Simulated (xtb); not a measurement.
# Single-point calculation, with input and output: C2H9FSi2

The run: single-point calculation of C2H9FSi2. Method and program: GFN1-xTB (xtb 6.7.1 later snapshot).

The geometry comes from this level: PBE0-D4/def2-TZVP.

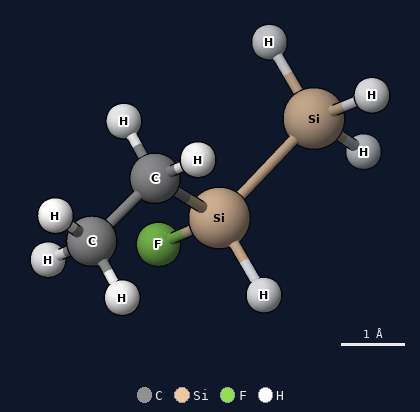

*The input geometry (ball-and-stick view, seen at a tilt).*

Bond lengths as drawn: C–C 1.53 Å, C–H 1.09 to 1.10 Å, C–Si 1.87 Å, F–Si 1.61 Å, H–Si 1.49 Å and Si–Si 2.35 Å.

## Summary

| quantity | value |
| --- | --- |
| outcome | converged |
| electrons treated | 32 |
| total energy | −18.001995 hartree |
| dispersion energy | −0.004936 hartree |
| basis functions | 50 |
| HOMO | −11.12 eV |
| LUMO | −6.73 eV |
| dipole moment | 1.76 D |
| hardware | 1 thread of Arm Neoverse V1, 24 GiB of memory available, shared host |
| peak memory | 0.073 GiB |

## Notes

Settings noted for this run: method = gfn1-xtb; task = energy; x = {"broyden_damping": 0.05}.

## Input (struc.xyz)
```
14

C     -1.45640     1.65280     0.71180
C     -0.15740     0.85470     0.62060
Si    -0.25410    -0.60600    -0.53600
F     -0.64430    -0.07560    -2.00750
Si     1.77370    -1.77790    -0.67830
H     -1.35810     2.49660     1.39920
H     -2.28130     1.03080     1.06820
H     -1.74510     2.05230    -0.26280
H      0.66910     1.49800     0.29900
H      0.12900     0.46760     1.60640
H     -1.35500    -1.51640    -0.10980
H      2.12620    -2.30170     0.67100
H      2.86960    -0.87940    -1.13350
H      1.67090    -2.92490    -1.61940
```

## File xcontrol
```
$scc
   broydamp=0.05
$end
```

Launch command:
```bash
xtb struc.xyz --gfn1 --scc -c 0 -I xcontrol -P 1 | tee struc.out
```

## Log
```
* xtb version 6.7.1
   ID    Z sym.   atoms
    1    6 C      1, 2
    2   14 Si     3, 5
    3    9 F      4
    4    1 H      6-14

           -------------------------------------------------
          |                Calculation Setup                |
           -------------------------------------------------

          program call               : xtb struc.xyz --gfn1 --scc -c 0 -I xcontrol -P 1
          coordinate file            : struc.xyz
          omp threads                :                     1

########################################################################
[WARNING] Please study the warnings concerning your input carefully
-1- prog_main_parseArguments: The use of '--gfn1' is discouraged, please use '--gfn 1' next time
########################################################################

           -------------------------------------------------
          |                 G F N 1 - x T B                 |
           -------------------------------------------------

      * Hamiltonian:
        H0-scaling (s, p, d)           1.850000    2.250000    2.000000
        zeta-weighting                 0.000000
      * Dispersion:
        s8                             2.400000
        a1                             0.630000
        a2                             5.000000
        s9                             0.000000
      * Repulsion:
        kExp                           1.500000
        rExp                           1.000000
      * Coulomb:
        alpha                          2.000000
        third order                    atomic
        anisotropic                    false
      * Halogen bond correction:
        rad-scale                      1.300000
        damping                        0.440000

          ...................................................
          :                      SETUP                      :
          :.................................................:
          :  # basis functions                  50          :
          :  # atomic orbitals                  48          :
          :  # shells                           30          :
          :  # electrons                        32          :
          :  # halogen bonds                     0          :
          :  max. iterations                   250          :
          :  Hamiltonian                  GFN1-xTB          :
          :  restarted?                      false          :
          :  GBSA solvation                  false          :
          :  PC potential                    false          :
          :  electronic temp.          300.0000000     K    :
          :  accuracy                    1.0000000          :
          :  -> integral cutoff          0.2500000E+02      :
          :  -> integral neglect         0.1000000E-07      :
          :  -> SCF convergence          0.1000000E-05 Eh   :
          :  -> wf. convergence          0.2000000E-04 e    :
          :  Broyden damping             0.0500000          :
          :  net charge                          0          :
          :  unpaired electrons                  0          :
          ...................................................

 iter      E             dE          RMSdq      gap      omega  full diag
   1    -18.1264120 -0.181264E+02  0.681E+00    4.59       0.0  T
   2    -18.1308329 -0.442084E-02  0.646E+00    4.58       1.0  T
   3    -18.1383869 -0.755400E-02  0.134E+00    4.17       1.0  T
   4    -18.1389638 -0.576948E-03  0.131E+00    4.17       1.0  T
   5    -18.1527894 -0.138255E-01  0.160E-01    4.38       1.0  T
   6    -18.1529774 -0.188079E-03  0.109E-01    4.39       1.0  T
   7    -18.1530601 -0.826879E-04  0.552E-02    4.40       1.0  T
   8    -18.1530624 -0.227665E-05  0.254E-02    4.39       1.1  T
   9    -18.1530722 -0.977311E-05  0.118E-02    4.39       2.3  T
  10    -18.1530736 -0.142210E-05  0.442E-03    4.39       6.0  T
  11    -18.1530739 -0.288374E-06  0.129E-03    4.39      20.7  T
  12    -18.1530739 -0.112492E-07  0.257E-04    4.39     103.9  T
  13    -18.1530739 -0.382894E-09  0.171E-04    4.39     156.3  T
  14    -18.1530739 -0.100169E-09  0.507E-05    4.39     527.1  T

   *** convergence criteria satisfied after 14 iterations ***

         #    Occupation            Energy/Eh            Energy/eV
      -------------------------------------------------------------
         1        2.0000           -0.8420371             -22.9130
       ...           ...                  ...                  ...
        10        2.0000           -0.5163898             -14.0517
        11        2.0000           -0.4983290             -13.5602
        12        2.0000           -0.4838634             -13.1666
        13        2.0000           -0.4785022             -13.0207
        14        2.0000           -0.4782279             -13.0132
        15        2.0000           -0.4410887             -12.0026
        16        2.0000           -0.4087228             -11.1219 (HOMO)
        17                         -0.2473756              -6.7314 (LUMO)
        18                         -0.2446191              -6.6564
        19                         -0.1944886              -5.2923
        20                         -0.1805029              -4.9117
        21                         -0.1667284              -4.5369
       ...                                ...                  ...
        48                          1.4366705              39.0938
      -------------------------------------------------------------
                  HL-Gap            0.1613472 Eh            4.3905 eV
             Fermi-level           -0.3280492 Eh           -8.9267 eV

 SCC (total)                   0 d,  0 h,  0 min,  0.014 sec
 SCC setup                      ...        0 min,  0.000 sec (  0.702%)
 Dispersion                     ...        0 min,  0.000 sec (  0.430%)
 classical contributions        ...        0 min,  0.000 sec (  0.084%)
 integral evaluation            ...        0 min,  0.003 sec ( 20.179%)
 iterations                     ...        0 min,  0.005 sec ( 38.811%)
 molecular gradient             ...        0 min,  0.005 sec ( 38.856%)
 printout                       ...        0 min,  0.000 sec (  0.847%)

         :::::::::::::::::::::::::::::::::::::::::::::::::::::
         ::                     SUMMARY                     ::
         :::::::::::::::::::::::::::::::::::::::::::::::::::::
         :: total energy             -18.001995495780 Eh    ::
         :: gradient norm              0.040070845714 Eh/a0 ::
         :: HOMO-LUMO gap              4.390481479935 eV    ::
         ::.................................................::
         :: SCC energy               -18.153073905664 Eh    ::
         :: -> electrostatic           0.017665402785 Eh    ::
         :: repulsion energy           0.156013918115 Eh    ::
         :: dispersion energy         -0.004935508231 Eh    ::
         :: halogen bond corr.         0.000000000000 Eh    ::
         :: add. restraining           0.000000000000 Eh    ::
         :: total charge               0.000000000000 e     ::
         :::::::::::::::::::::::::::::::::::::::::::::::::::::

           -------------------------------------------------
          |                Property Printout                |
           -------------------------------------------------

    * Orbital Energies and Occupations

         #    Occupation            Energy/Eh            Energy/eV
      -------------------------------------------------------------
         1        2.0000           -0.8420371             -22.9130
       ...           ...                  ...                  ...
         4        2.0000           -0.6115581             -16.6413
         5        2.0000           -0.5851740             -15.9234
         6        2.0000           -0.5551221             -15.1056
         7        2.0000           -0.5521438             -15.0246
         8        2.0000           -0.5436410             -14.7932
         9        2.0000           -0.5319783             -14.4759
        10        2.0000           -0.5163898             -14.0517
        11        2.0000           -0.4983290             -13.5602
        12        2.0000           -0.4838634             -13.1666
        13        2.0000           -0.4785022             -13.0207
        14        2.0000           -0.4782279             -13.0132
        15        2.0000           -0.4410887             -12.0026
        16        2.0000           -0.4087228             -11.1219 (HOMO)
        17                         -0.2473756              -6.7314 (LUMO)
        18                         -0.2446191              -6.6564
        19                         -0.1944886              -5.2923
        20                         -0.1805029              -4.9117
        21                         -0.1667284              -4.5369
        22                         -0.1382990              -3.7633
        23                         -0.1069717              -2.9108
        24                         -0.0893132              -2.4303
        25                         -0.0732603              -1.9935
        26                         -0.0697543              -1.8981
        27                         -0.0685195              -1.8645
       ...                                ...                  ...
        48                          1.4366705              39.0938
      -------------------------------------------------------------
                  HL-Gap            0.1613472 Eh            4.3905 eV
             Fermi-level           -0.3280492 Eh           -8.9267 eV

  Mulliken/CM5 charges         n(s)   n(p)   n(d)
     1     -0.06167 -0.20749   1.000  3.061  0.000
     2     -0.13393 -0.20097   1.017  3.117  0.000
     3      0.33683  0.17441   1.226  1.668  0.769
     4     -0.23658 -0.21720   1.767  5.470  0.000
     5      0.19749 -0.04213   1.353  2.036  0.414
     6      0.02221  0.07316   0.978  0.000  0.000
     7      0.02762  0.08000   0.972  0.000  0.000
     8      0.03568  0.08851   0.964  0.000  0.000
     9      0.04735  0.10592   0.953  0.000  0.000
    10      0.03989  0.09834   0.960  0.000  0.000
    11     -0.06254  0.01943   1.063  0.000  0.000
    12     -0.07686  0.00306   1.077  0.000  0.000
    13     -0.06898  0.01115   1.069  0.000  0.000
    14     -0.06649  0.01381   1.066  0.000  0.000

Wiberg/Mayer (AO) data.
largest (>0.10) Wiberg bond orders for each atom

 ---------------------------------------------------------------------------
     #   Z sym  total        # sym  WBO       # sym  WBO       # sym  WBO
 ---------------------------------------------------------------------------
     1   6      3.996 --     6      0.985     2      0.984     7      0.983
                             8      0.983
     2   6      3.958 --     3      1.014     1      0.984    10      0.933
                             9      0.929
     3  14      4.444 --     4      1.258     2      1.014     5      0.976
                            11      0.902
     4   9      1.318 --     3      1.258
     5  14      3.873 --     3      0.976    12      0.918    14      0.915
                            13      0.913
     6   1      1.007 --     1      0.985
     7   1      1.005 --     1      0.983
     8   1      1.003 --     1      0.983
     9   1      1.001 --     2      0.929
    10   1      1.002 --     2      0.933
    11   1      0.991 --     3      0.902
    12   1      0.988 --     5      0.918
    13   1      0.989 --     5      0.913
    14   1      0.988 --     5      0.915
 ---------------------------------------------------------------------------

Topologies differ in total number of bonds
Writing topology from bond orders to xtbtopo.mol

 dipole moment from electron density (au)
     X       Y       Z
   0.0256   0.2325   0.6499  total (Debye):    1.756

           -------------------------------------------------
          | TOTAL ENERGY              -18.001995495780 Eh   |
          | GRADIENT NORM               0.040070845714 Eh/α |
          | HOMO-LUMO GAP               4.390481479935 eV   |
           -------------------------------------------------

------------------------------------------------------------------------
------------------------------------------------------------------------
 total:
 *  cpu-time:     0 d,  0 h,  0 min,  0.021 sec
 * ratio c/w:     1.000 speedup
 SCF:
 *  cpu-time:     0 d,  0 h,  0 min,  0.014 sec
 * ratio c/w:     0.999 speedup
```

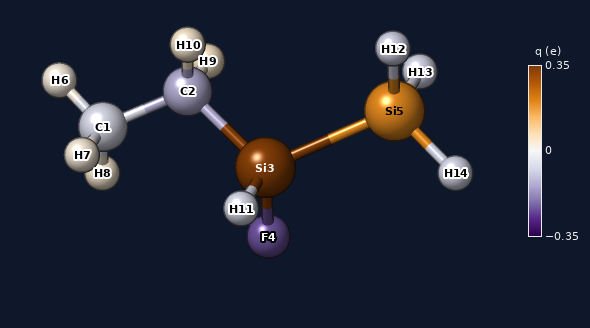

*Mulliken charges, as the colour of each atom (ball-and-stick view, seen at a tilt; atoms are numbered from 1 in the order of the input).*

By element: C −0.13 to −0.06, Si +0.20 to +0.34, F −0.24 and H −0.08 to +0.05 e.
